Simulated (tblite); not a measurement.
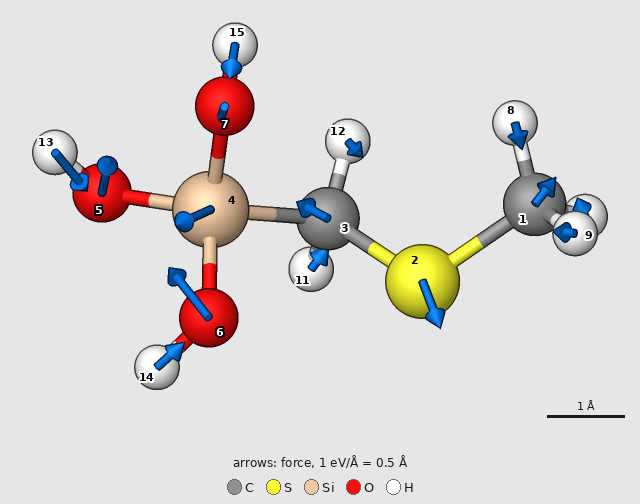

Starting geometry of C₂H₈O₃SSi with the computed forces as blue arrows. Style: ball-and-stick. Shown at a tilt.

Computed with GFN2-xTB geometry optimisation, gas phase (tblite). 

Is this structure relaxed? If not, where do the atoms go?

It isn't relaxed: the largest force vector, on an O atom, is 2.38 eV/Å. The final displacements follow the starting forces only in part (cosine between the two patterns 0.39). An H atom moves most after the best rigid fit: 1.34 Å. Largest moves by element: H 1.34 Å, O 0.73 Å, S 0.58 Å, C 0.49 Å, Si 0.31 Å. Near-neighbour distances that change, for instance: O–Si 1.715 → 1.629 Å, O–Si 1.697 → 1.625 Å, H–O 1.006 → 0.952 Å, C–S 1.790 → 1.829 Å. Among the angles between lasting bonds that change: C–S–C 113.7° → 99.4°, Si–O–H 106.1° → 119.0°, Si–O–H 107.6° → 119.0°. Among other motions, groups turn about O–Si by about 150°, O–Si by about 130°, O–Si by about 100°. The energy falls by 1.194 eV in 170 geometry steps.

Run time: the GFN2-xTB geometry optimisation behind this (15 atoms in its input) took 1.9 s of wall time on one thread of Arm Neoverse N1, with a peak memory of 0.18 GiB. The host was shared, so the time is rough.
